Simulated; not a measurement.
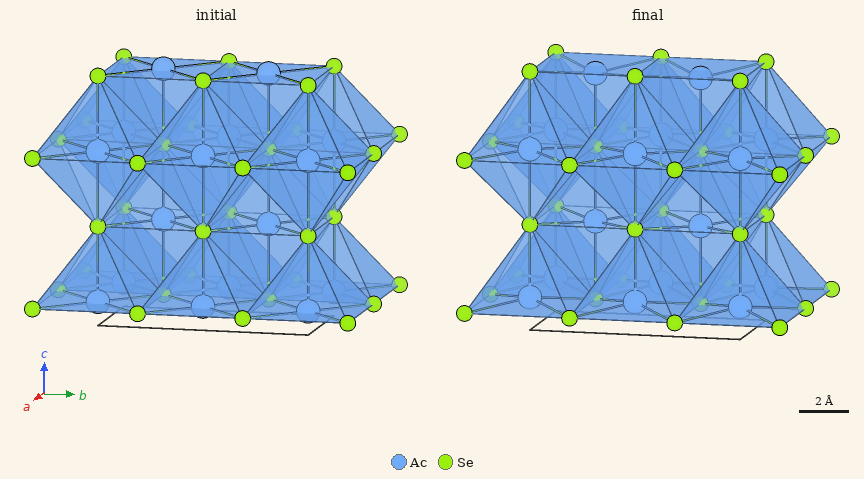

The structure of a slab of composition AcSe (cut from the Fm-3m phase) before (left) and after (right) a relaxation, at one scale.

Style: polyhedral. Shown: the 1 × 2 repeat of the cell, outlined in the plane, without the vacuum, slightly off an axis.

The slab is the (1 0 0) face of AcSe.

Level of theory: DFT PBE, scalar-relativistic, plane waves, PAW. (plane-wave cutoff 600 eV; k-point mesh 8 × 8 × 1; occupations gaussian; smearing width 0.1 eV; no spin polarisation; dipole correction; atoms relaxed in a fixed cell; force threshold 0.02 eV/Å; at most 60 steps)

Q: Describe what moved and what it gained.

A: The energy falls by 0.234 eV per cell of the calculation in 4 geometry steps. Largest force component: 0.78 eV/Å at the start, 0.016 eV/Å at the end. The largest moves relative to the structure's centre, 0.19 Å, are those of Ac atoms. By element the largest moves are Ac 0.19 Å, Se 0.19 Å. The lattice vectors keep their values. Some distances before and after: Ac–Se 3.158 → 3.051 Å, Ac–Se 3.158 → 3.258 Å, Ac–Se 3.158 → 3.180 Å. Among the angles between lasting bonds that change: Se–Ac–Se 180.0° → 166.5°, Ac–Se–Ac 180.0° → 166.5°, Se–Ac–Se 90.0° → 96.8°.

Timing: the PBE relaxation behind this (8 atoms in its input) needed 7.9 min of wall time on 2 threads of Arm Neoverse V1, with a peak memory of 2.2 GiB. Command: `dft run input.yaml --threads 2 --pin off --max-ram 5632MiB --backend cpu --events-out ev --progress --plain --runs-dir out`. The host was shared with other jobs. The program was a development build.
